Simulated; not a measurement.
## Molecular dynamics, with input and output: ZrNH4Cl2OF (part 1 of 3)

The run: molecular dynamics of ZrNH4Cl2OF. Method and program: RKS B3LYP-D4/def2-SVP.

It belongs to a series of runs on one base structure; here: dynamics from the highest image of the converged band.

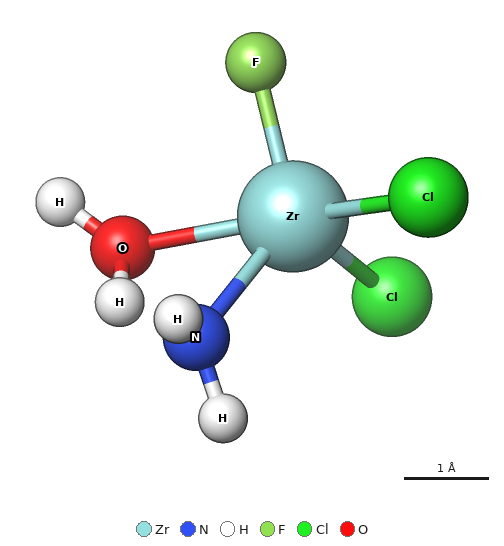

*The starting structure (ball-and-stick view, seen at a tilt). Sticks mark near contacts.*

Bond lengths as drawn: Cl–Zr 2.36 to 2.38 Å, F–Zr 1.91 Å, H–N 1.02 Å, H–O 0.97 to 1.11 Å, N–Zr 2.19 Å and O–Zr 2.22 Å.

**The input**
```yaml
crystal:
  periodic: [false, false, false]
  atoms:
    - { symbol: Zr, position_ang: [0.14717, 0.37345, 0.083394] }
    - { symbol: "N", position_ang: [-0.177998, 0.038166, 2.226088] }
    - { symbol: H, position_ang: [-1.130421, 0.156724, 2.581307] }
    - { symbol: H, position_ang: [0.174484, -0.829302, 2.63657] }
    - { symbol: F, position_ang: [1.847583, 0.251543, -0.777318] }
    - { symbol: Cl, position_ang: [-1.43639, 1.828622, -0.88986] }
    - { symbol: Cl, position_ang: [-0.634644, -1.802672, -0.48095] }
    - { symbol: O, position_ang: [1.12378, 1.849711, 1.41842] }
    - { symbol: H, position_ang: [2.015996, 2.208945, 1.504764] }
    - { symbol: H, position_ang: [0.68924, 1.181712, 2.197886] }
basis:
  gaussian: { orbitals: def2-SVP }
hamiltonian:
  xc: b3lyp
  dispersion: d4
md:
  timestep: 0.5
  n_steps: 200
  ensemble: nve
  temperature: 300.0
  initial_velocities: maxwell_boltzmann
  seed: 8625
```

Hardware: 4 threads of Arm Neoverse V1, 24 GiB of memory available, shared host.

Launch command:
```bash
dft run input.yaml --threads 4 --pin off --max-ram 5120MiB --backend cpu --events-out ev --progress --plain --runs-dir out
```

**The program's output**
```
Engine: dft, aarch64-unknown-linux-gnu
Functional definition: B3LYP
  parameter a0 = 0.2
  parameter ax = 0.72
  parameter ac = 0.81
  exchange = (1 - a0 - ax)*slater_x + ax*b88_x + a0*exact_x
  correlation = (1 - ac)*vwn_rpa_c + ac*lyp_c
1352 factors; integrals over basis functions are off by at most 3.5e-4 eV
mean field evaluation 1: about -32630.1405 eV, gradient 7.9e1 eV
mean field evaluation 2: about -32564.2948 eV, gradient 1.9e2 eV
mean field evaluation 4: about -32641.1856 eV, gradient 1.3e1 eV
mean field evaluation 8: about -32641.6393 eV, gradient 5.5e-1 eV
mean field evaluation 16: about -32641.6398 eV, gradient 5.0e-5 eV
mean field -32641.63981378 eV, -1199.5581378582 hartree, gradient 4.9e-5 eV, S^2 0.000000; 0 other end points of the search recorded, 0 dependent functions left out
the calculation of the forces begins
reference -32641.64017056 eV, -1199.5581509699 hartree; 37, 37 occupied and 92, 92 virtual orbitals, 1352 factors
md step     0: t =     0.00 fs  T =   300.0 K  F+E_penalty+E_count = -32642.08420196 eV  E_kin = 0.310224 eV  conserved = -32641.77397796 eV  (29 SCF iters)
these checks for a lower state are left out or cut short: starts, cluster_reference, orbital_swaps, neighbouring_geometries, increment
1352 factors; integrals over basis functions are off by at most 3.3e-4 eV
mean field -32641.63386813 eV, -1199.5579193597 hartree, gradient 1.1e-5 eV, S^2 0.000000; 0 other end points of the search recorded, 0 dependent functions left out
the calculation of the forces begins
reference -32641.63422479 eV, -1199.5579324666 hartree; 37, 37 occupied and 92, 92 virtual orbitals, 1352 factors
md step     1: t =     0.50 fs  T =   294.6 K  F+E_penalty+E_count = -32642.07854611 eV  E_kin = 0.304673 eV  conserved = -32641.77387293 eV  (34 SCF iters, 3 dispersion substeps)
[... from here on the SCF iterations and repeated set-up lines of each step are left out, up to the last step ...]
md step     2: t =     1.00 fs  T =   280.4 K  F+E_penalty+E_count = -32642.06349678 eV  E_kin = 0.289957 eV  conserved = -32641.77353955 eV  (34 SCF iters, 3 dispersion substeps)
md step     3: t =     1.50 fs  T =   262.2 K  F+E_penalty+E_count = -32642.04427644 eV  E_kin = 0.271164 eV  conserved = -32641.77311255 eV  (34 SCF iters, 3 dispersion substeps)
md step     4: t =     2.00 fs  T =   246.3 K  F+E_penalty+E_count = -32642.02747201 eV  E_kin = 0.254670 eV  conserved = -32641.77280155 eV  (34 SCF iters, 3 dispersion substeps)
md step     5: t =     2.50 fs  T =   237.0 K  F+E_penalty+E_count = -32642.01785940 eV  E_kin = 0.245094 eV  conserved = -32641.77276513 eV  (34 SCF iters, 3 dispersion substeps)
md step     6: t =     3.00 fs  T =   235.0 K  F+E_penalty+E_count = -32642.01603248 eV  E_kin = 0.243032 eV  conserved = -32641.77300004 eV  (34 SCF iters, 3 dispersion substeps)
md step     7: t =     3.50 fs  T =   237.0 K  F+E_penalty+E_count = -32642.01844144 eV  E_kin = 0.245094 eV  conserved = -32641.77334747 eV  (34 SCF iters, 3 dispersion substeps)
md step     8: t =     4.00 fs  T =   238.0 K  F+E_penalty+E_count = -32642.01975107 eV  E_kin = 0.246141 eV  conserved = -32641.77361009 eV  (34 SCF iters, 3 dispersion substeps)
md step     9: t =     4.50 fs  T =   234.2 K  F+E_penalty+E_count = -32642.01583024 eV  E_kin = 0.242159 eV  conserved = -32641.77367104 eV  (34 SCF iters, 3 dispersion substeps)
md step    10: t =     5.00 fs  T =   224.4 K  F+E_penalty+E_count = -32642.00559695 eV  E_kin = 0.232065 eV  conserved = -32641.77353227 eV  (34 SCF iters, 3 dispersion substeps)
md step    11: t =     5.50 fs  T =   210.6 K  F+E_penalty+E_count = -32641.99108078 eV  E_kin = 0.217803 eV  conserved = -32641.77327761 eV  (34 SCF iters, 3 dispersion substeps)
md step    12: t =     6.00 fs  T =   196.5 K  F+E_penalty+E_count = -32641.97618407 eV  E_kin = 0.203169 eV  conserved = -32641.77301515 eV  (34 SCF iters, 3 dispersion substeps)
md step    13: t =     6.50 fs  T =   185.8 K  F+E_penalty+E_count = -32641.96500181 eV  E_kin = 0.192166 eV  conserved = -32641.77283582 eV  (34 SCF iters, 3 dispersion substeps)
md step    14: t =     7.00 fs  T =   181.4 K  F+E_penalty+E_count = -32641.96036278 eV  E_kin = 0.187567 eV  conserved = -32641.77279592 eV  (34 SCF iters, 3 dispersion substeps)
md step    15: t =     7.50 fs  T =   183.7 K  F+E_penalty+E_count = -32641.96291029 eV  E_kin = 0.189998 eV  conserved = -32641.77291267 eV  (34 SCF iters, 3 dispersion substeps)
md step    16: t =     8.00 fs  T =   191.1 K  F+E_penalty+E_count = -32641.97081972 eV  E_kin = 0.197656 eV  conserved = -32641.77316350 eV  (34 SCF iters, 3 dispersion substeps)
md step    17: t =     8.50 fs  T =   199.9 K  F+E_penalty+E_count = -32641.98017494 eV  E_kin = 0.206689 eV  conserved = -32641.77348551 eV  (30 SCF iters, 3 dispersion substeps)
md step    18: t =     9.00 fs  T =   205.2 K  F+E_penalty+E_count = -32641.98600558 eV  E_kin = 0.212228 eV  conserved = -32641.77377800 eV  (34 SCF iters, 3 dispersion substeps)
md step    19: t =     9.50 fs  T =   203.1 K  F+E_penalty+E_count = -32641.98390444 eV  E_kin = 0.209984 eV  conserved = -32641.77392075 eV  (34 SCF iters, 3 dispersion substeps)
md step    20: t =    10.00 fs  T =   191.5 K  F+E_penalty+E_count = -32641.97189328 eV  E_kin = 0.198074 eV  conserved = -32641.77381900 eV  (34 SCF iters, 3 dispersion substeps)
md step    21: t =    10.50 fs  T =   172.5 K  F+E_penalty+E_count = -32641.95182024 eV  E_kin = 0.178353 eV  conserved = -32641.77346739 eV  (34 SCF iters, 3 dispersion substeps)
md step    22: t =    11.00 fs  T =   151.2 K  F+E_penalty+E_count = -32641.92933299 eV  E_kin = 0.156340 eV  conserved = -32641.77299278 eV  (34 SCF iters, 3 dispersion substeps)
md step    23: t =    11.50 fs  T =   134.6 K  F+E_penalty+E_count = -32641.91185497 eV  E_kin = 0.139237 eV  conserved = -32641.77261798 eV  (34 SCF iters, 3 dispersion substeps)
md step    24: t =    12.00 fs  T =   128.3 K  F+E_penalty+E_count = -32641.90518858 eV  E_kin = 0.132654 eV  conserved = -32641.77253445 eV  (26 SCF iters, 3 dispersion substeps)
md step    25: t =    12.50 fs  T =   133.3 K  F+E_penalty+E_count = -32641.91064249 eV  E_kin = 0.137869 eV  conserved = -32641.77277311 eV  (26 SCF iters, 3 dispersion substeps)
md step    26: t =    13.00 fs  T =   146.4 K  F+E_penalty+E_count = -32641.92456447 eV  E_kin = 0.151377 eV  conserved = -32641.77318781 eV  (26 SCF iters, 3 dispersion substeps)
md step    27: t =    13.50 fs  T =   161.5 K  F+E_penalty+E_count = -32641.94052039 eV  E_kin = 0.166956 eV  conserved = -32641.77356438 eV  (34 SCF iters, 3 dispersion substeps)
md step    28: t =    14.00 fs  T =   172.9 K  F+E_penalty+E_count = -32641.95254449 eV  E_kin = 0.178793 eV  conserved = -32641.77375122 eV  (34 SCF iters, 3 dispersion substeps)
md step    29: t =    14.50 fs  T =   177.7 K  F+E_penalty+E_count = -32641.95752203 eV  E_kin = 0.183807 eV  conserved = -32641.77371515 eV  (34 SCF iters, 3 dispersion substeps)
md step    30: t =    15.00 fs  T =   176.3 K  F+E_penalty+E_count = -32641.95580033 eV  E_kin = 0.182283 eV  conserved = -32641.77351733 eV  (34 SCF iters, 3 dispersion substeps)
md step    31: t =    15.50 fs  T =   171.2 K  F+E_penalty+E_count = -32641.95031711 eV  E_kin = 0.177059 eV  conserved = -32641.77325823 eV  (34 SCF iters, 3 dispersion substeps)
md step    32: t =    16.00 fs  T =   166.4 K  F+E_penalty+E_count = -32641.94505314 eV  E_kin = 0.172020 eV  conserved = -32641.77303338 eV  (34 SCF iters, 3 dispersion substeps)
md step    33: t =    16.50 fs  T =   165.0 K  F+E_penalty+E_count = -32641.94351139 eV  E_kin = 0.170601 eV  conserved = -32641.77291030 eV  (26 SCF iters, 3 dispersion substeps)
md step    34: t =    17.00 fs  T =   168.9 K  F+E_penalty+E_count = -32641.94761619 eV  E_kin = 0.174695 eV  conserved = -32641.77292139 eV  (26 SCF iters, 3 dispersion substeps)
md step    35: t =    17.50 fs  T =   178.1 K  F+E_penalty+E_count = -32641.95718512 eV  E_kin = 0.184124 eV  conserved = -32641.77306116 eV  (26 SCF iters, 3 dispersion substeps)
md step    36: t =    18.00 fs  T =   190.3 K  F+E_penalty+E_count = -32641.97002695 eV  E_kin = 0.196742 eV  conserved = -32641.77328504 eV  (35 SCF iters, 3 dispersion substeps)
md step    37: t =    18.50 fs  T =   202.3 K  F+E_penalty+E_count = -32641.98267848 eV  E_kin = 0.209167 eV  conserved = -32641.77351185 eV  (30 SCF iters, 3 dispersion substeps)
md step    38: t =    19.00 fs  T =   210.9 K  F+E_penalty+E_count = -32641.99171098 eV  E_kin = 0.218072 eV  conserved = -32641.77363932 eV  (35 SCF iters, 3 dispersion substeps)
md step    39: t =    19.50 fs  T =   214.4 K  F+E_penalty+E_count = -32641.99531448 eV  E_kin = 0.221729 eV  conserved = -32641.77358544 eV  (35 SCF iters, 3 dispersion substeps)
md step    40: t =    20.00 fs  T =   213.9 K  F+E_penalty+E_count = -32641.99451122 eV  E_kin = 0.221165 eV  conserved = -32641.77334604 eV  (34 SCF iters, 3 dispersion substeps)
md step    41: t =    20.50 fs  T =   212.8 K  F+E_penalty+E_count = -32641.99312983 eV  E_kin = 0.220095 eV  conserved = -32641.77303446 eV  (34 SCF iters, 3 dispersion substeps)
md step    42: t =    21.00 fs  T =   215.8 K  F+E_penalty+E_count = -32641.99601489 eV  E_kin = 0.223168 eV  conserved = -32641.77284654 eV  (34 SCF iters, 3 dispersion substeps)
md step    43: t =    21.50 fs  T =   225.4 K  F+E_penalty+E_count = -32642.00606519 eV  E_kin = 0.233124 eV  conserved = -32641.77294152 eV  (34 SCF iters, 3 dispersion substeps)
md step    44: t =    22.00 fs  T =   240.4 K  F+E_penalty+E_count = -32642.02188935 eV  E_kin = 0.248573 eV  conserved = -32641.77331683 eV  (34 SCF iters, 3 dispersion substeps)
md step    45: t =    22.50 fs  T =   255.4 K  F+E_penalty+E_count = -32642.03788395 eV  E_kin = 0.264093 eV  conserved = -32641.77379073 eV  (34 SCF iters, 3 dispersion substeps)
md step    46: t =    23.00 fs  T =   263.9 K  F+E_penalty+E_count = -32642.04697416 eV  E_kin = 0.272863 eV  conserved = -32641.77411142 eV  (34 SCF iters, 3 dispersion substeps)
md step    47: t =    23.50 fs  T =   261.4 K  F+E_penalty+E_count = -32642.04441163 eV  E_kin = 0.270307 eV  conserved = -32641.77410447 eV  (34 SCF iters, 3 dispersion substeps)
md step    48: t =    24.00 fs  T =   248.2 K  F+E_penalty+E_count = -32642.03042251 eV  E_kin = 0.256659 eV  conserved = -32641.77376311 eV  (34 SCF iters, 3 dispersion substeps)
md step    49: t =    24.50 fs  T =   229.2 K  F+E_penalty+E_count = -32642.01031025 eV  E_kin = 0.237062 eV  conserved = -32641.77324814 eV  (34 SCF iters, 3 dispersion substeps)
md step    50: t =    25.00 fs  T =   212.0 K  F+E_penalty+E_count = -32641.99201262 eV  E_kin = 0.219211 eV  conserved = -32641.77280202 eV  (34 SCF iters, 3 dispersion substeps)
md step    51: t =    25.50 fs  T =   202.9 K  F+E_penalty+E_count = -32641.98242091 eV  E_kin = 0.209803 eV  conserved = -32641.77261778 eV  (26 SCF iters, 3 dispersion substeps)
md step    52: t =    26.00 fs  T =   204.7 K  F+E_penalty+E_count = -32641.98443218 eV  E_kin = 0.211691 eV  conserved = -32641.77274115 eV  (27 SCF iters, 3 dispersion substeps)
md step    53: t =    26.50 fs  T =   215.8 K  F+E_penalty+E_count = -32641.99618698 eV  E_kin = 0.223111 eV  conserved = -32641.77307634 eV  (35 SCF iters, 3 dispersion substeps)
md step    54: t =    27.00 fs  T =   231.1 K  F+E_penalty+E_count = -32642.01245036 eV  E_kin = 0.238977 eV  conserved = -32641.77347355 eV  (35 SCF iters, 3 dispersion substeps)
md step    55: t =    27.50 fs  T =   244.8 K  F+E_penalty+E_count = -32642.02690061 eV  E_kin = 0.253092 eV  conserved = -32641.77380865 eV  (30 SCF iters, 3 dispersion substeps)
md step    56: t =    28.00 fs  T =   251.6 K  F+E_penalty+E_count = -32642.03413808 eV  E_kin = 0.260135 eV  conserved = -32641.77400288 eV  (34 SCF iters, 3 dispersion substeps)
md step    57: t =    28.50 fs  T =   248.6 K  F+E_penalty+E_count = -32642.03104537 eV  E_kin = 0.257042 eV  conserved = -32641.77400315 eV  (34 SCF iters, 3 dispersion substeps)
md step    58: t =    29.00 fs  T =   235.9 K  F+E_penalty+E_count = -32642.01767239 eV  E_kin = 0.243891 eV  conserved = -32641.77378146 eV  (34 SCF iters, 3 dispersion substeps)
md step    59: t =    29.50 fs  T =   216.9 K  F+E_penalty+E_count = -32641.99762791 eV  E_kin = 0.224261 eV  conserved = -32641.77336680 eV  (34 SCF iters, 3 dispersion substeps)
md step    60: t =    30.00 fs  T =   197.9 K  F+E_penalty+E_count = -32641.97750739 eV  E_kin = 0.204624 eV  conserved = -32641.77288334 eV  (27 SCF iters, 3 dispersion substeps)
md step    61: t =    30.50 fs  T =   186.0 K  F+E_penalty+E_count = -32641.96486404 eV  E_kin = 0.192328 eV  conserved = -32641.77253644 eV  (28 SCF iters, 3 dispersion substeps)
md step    62: t =    31.00 fs  T =   186.2 K  F+E_penalty+E_count = -32641.96503896 eV  E_kin = 0.192525 eV  conserved = -32641.77251375 eV  (27 SCF iters, 3 dispersion substeps)
md step    63: t =    31.50 fs  T =   198.7 K  F+E_penalty+E_count = -32641.97833665 eV  E_kin = 0.205472 eV  conserved = -32641.77286459 eV  (27 SCF iters, 3 dispersion substeps)
md step    64: t =    32.00 fs  T =   218.4 K  F+E_penalty+E_count = -32641.99932646 eV  E_kin = 0.225871 eV  conserved = -32641.77345562 eV  (34 SCF iters, 3 dispersion substeps)
md step    65: t =    32.50 fs  T =   236.8 K  F+E_penalty+E_count = -32642.01890550 eV  E_kin = 0.244864 eV  conserved = -32641.77404186 eV  (34 SCF iters, 3 dispersion substeps)
md step    66: t =    33.00 fs  T =   245.3 K  F+E_penalty+E_count = -32642.02808981 eV  E_kin = 0.253707 eV  conserved = -32641.77438309 eV  (34 SCF iters, 3 dispersion substeps)
md step    67: t =    33.50 fs  T =   239.3 K  F+E_penalty+E_count = -32642.02177548 eV  E_kin = 0.247448 eV  conserved = -32641.77432765 eV  (34 SCF iters, 3 dispersion substeps)
md step    68: t =    34.00 fs  T =   219.7 K  F+E_penalty+E_count = -32642.00109647 eV  E_kin = 0.227234 eV  conserved = -32641.77386233 eV  (34 SCF iters, 3 dispersion substeps)
md step    69: t =    34.50 fs  T =   193.8 K  F+E_penalty+E_count = -32641.97353368 eV  E_kin = 0.200384 eV  conserved = -32641.77314951 eV  (34 SCF iters, 3 dispersion substeps)
md step    70: t =    35.00 fs  T =   171.9 K  F+E_penalty+E_count = -32641.95026188 eV  E_kin = 0.177752 eV  conserved = -32641.77250975 eV  (35 SCF iters, 3 dispersion substeps)
md step    71: t =    35.50 fs  T =   163.3 K  F+E_penalty+E_count = -32641.94118069 eV  E_kin = 0.168908 eV  conserved = -32641.77227236 eV  (27 SCF iters, 3 dispersion substeps)
md step    72: t =    36.00 fs  T =   171.6 K  F+E_penalty+E_count = -32641.94995947 eV  E_kin = 0.177406 eV  conserved = -32641.77255331 eV  (26 SCF iters, 3 dispersion substeps)
md step    73: t =    36.50 fs  T =   192.6 K  F+E_penalty+E_count = -32641.97230396 eV  E_kin = 0.199129 eV  conserved = -32641.77317490 eV  (27 SCF iters, 3 dispersion substeps)
md step    74: t =    37.00 fs  T =   217.4 K  F+E_penalty+E_count = -32641.99857932 eV  E_kin = 0.224762 eV  conserved = -32641.77381740 eV  (35 SCF iters, 3 dispersion substeps)
md step    75: t =    37.50 fs  T =   236.4 K  F+E_penalty+E_count = -32642.01865822 eV  E_kin = 0.244431 eV  conserved = -32641.77422682 eV  (31 SCF iters, 3 dispersion substeps)
md step    76: t =    38.00 fs  T =   243.4 K  F+E_penalty+E_count = -32642.02595401 eV  E_kin = 0.251659 eV  conserved = -32641.77429469 eV  (34 SCF iters, 3 dispersion substeps)
md step    77: t =    38.50 fs  T =   237.2 K  F+E_penalty+E_count = -32642.01928940 eV  E_kin = 0.245263 eV  conserved = -32641.77402628 eV  (34 SCF iters, 3 dispersion substeps)
md step    78: t =    39.00 fs  T =   221.8 K  F+E_penalty+E_count = -32642.00289280 eV  E_kin = 0.229387 eV  conserved = -32641.77350621 eV  (34 SCF iters, 3 dispersion substeps)
md step    79: t =    39.50 fs  T =   205.1 K  F+E_penalty+E_count = -32641.98499778 eV  E_kin = 0.212097 eV  conserved = -32641.77290036 eV  (35 SCF iters, 3 dispersion substeps)
md step    80: t =    40.00 fs  T =   196.0 K  F+E_penalty+E_count = -32641.97512024 eV  E_kin = 0.202677 eV  conserved = -32641.77244352 eV  (27 SCF iters, 3 dispersion substeps)
md step    81: t =    40.50 fs  T =   201.1 K  F+E_penalty+E_count = -32641.98035300 eV  E_kin = 0.207997 eV  conserved = -32641.77235608 eV  (26 SCF iters, 3 dispersion substeps)
md step    82: t =    41.00 fs  T =   221.7 K  F+E_penalty+E_count = -32642.00200563 eV  E_kin = 0.229288 eV  conserved = -32641.77271783 eV  (27 SCF iters, 3 dispersion substeps)
md step    83: t =    41.50 fs  T =   252.4 K  F+E_penalty+E_count = -32642.03444380 eV  E_kin = 0.261041 eV  conserved = -32641.77340316 eV  (34 SCF iters, 3 dispersion substeps)
md step    84: t =    42.00 fs  T =   283.3 K  F+E_penalty+E_count = -32642.06707202 eV  E_kin = 0.292939 eV  conserved = -32641.77413324 eV  (34 SCF iters, 3 dispersion substeps)
md step    85: t =    42.50 fs  T =   303.7 K  F+E_penalty+E_count = -32642.08868153 eV  E_kin = 0.314084 eV  conserved = -32641.77459705 eV  (34 SCF iters, 3 dispersion substeps)
md step    86: t =    43.00 fs  T =   307.3 K  F+E_penalty+E_count = -32642.09230752 eV  E_kin = 0.317739 eV  conserved = -32641.77456851 eV  (34 SCF iters, 3 dispersion substeps)
md step    87: t =    43.50 fs  T =   294.6 K  F+E_penalty+E_count = -32642.07869578 eV  E_kin = 0.304684 eV  conserved = -32641.77401167 eV  (34 SCF iters, 5 dispersion substeps)
md step    88: t =    44.00 fs  T =   274.2 K  F+E_penalty+E_count = -32642.05670345 eV  E_kin = 0.283543 eV  conserved = -32641.77316030 eV  (34 SCF iters, 5 dispersion substeps)
md step    89: t =    44.50 fs  T =   258.3 K  F+E_penalty+E_count = -32642.03953445 eV  E_kin = 0.267067 eV  conserved = -32641.77246765 eV  (34 SCF iters, 5 dispersion substeps)
md step    90: t =    45.00 fs  T =   256.8 K  F+E_penalty+E_count = -32642.03783593 eV  E_kin = 0.265507 eV  conserved = -32641.77232853 eV  (26 SCF iters, 5 dispersion substeps)
md step    91: t =    45.50 fs  T =   271.8 K  F+E_penalty+E_count = -32642.05381484 eV  E_kin = 0.281041 eV  conserved = -32641.77277387 eV  (35 SCF iters, 5 dispersion substeps)
md step    92: t =    46.00 fs  T =   297.1 K  F+E_penalty+E_count = -32642.08071593 eV  E_kin = 0.307237 eV  conserved = -32641.77347860 eV  (34 SCF iters, 5 dispersion substeps)
md step    93: t =    46.50 fs  T =   322.5 K  F+E_penalty+E_count = -32642.10757624 eV  E_kin = 0.333514 eV  conserved = -32641.77406247 eV  (34 SCF iters, 5 dispersion substeps)
md step    94: t =    47.00 fs  T =   339.1 K  F+E_penalty+E_count = -32642.12502413 eV  E_kin = 0.350696 eV  conserved = -32641.77432803 eV  (34 SCF iters, 5 dispersion substeps)
md step    95: t =    47.50 fs  T =   342.6 K  F+E_penalty+E_count = -32642.12856643 eV  E_kin = 0.354306 eV  conserved = -32641.77426046 eV  (30 SCF iters, 5 dispersion substeps)
md step    96: t =    48.00 fs  T =   333.8 K  F+E_penalty+E_count = -32642.11908238 eV  E_kin = 0.345159 eV  conserved = -32641.77392333 eV  (34 SCF iters, 5 dispersion substeps)
md step    97: t =    48.50 fs  T =   317.7 K  F+E_penalty+E_count = -32642.10188757 eV  E_kin = 0.328477 eV  conserved = -32641.77341041 eV  (34 SCF iters, 5 dispersion substeps)
md step    98: t =    49.00 fs  T =   302.0 K  F+E_penalty+E_count = -32642.08513193 eV  E_kin = 0.312265 eV  conserved = -32641.77286710 eV  (34 SCF iters, 5 dispersion substeps)
md step    99: t =    49.50 fs  T =   294.8 K  F+E_penalty+E_count = -32642.07735082 eV  E_kin = 0.304846 eV  conserved = -32641.77250441 eV  (34 SCF iters, 5 dispersion substeps)
md step   100: t =    50.00 fs  T =   301.3 K  F+E_penalty+E_count = -32642.08412409 eV  E_kin = 0.311595 eV  conserved = -32641.77252954 eV  (34 SCF iters, 5 dispersion substeps)
md step   101: t =    50.50 fs  T =   321.0 K  F+E_penalty+E_count = -32642.10496432 eV  E_kin = 0.331956 eV  conserved = -32641.77300881 eV  (34 SCF iters, 5 dispersion substeps)
```

The B3LYP-D4/def2-SVP dynamics run behind this (10 atoms in its input) needed 10 min of wall time on 4 threads of Arm Neoverse V1. The machine was shared, and the program was a development build.
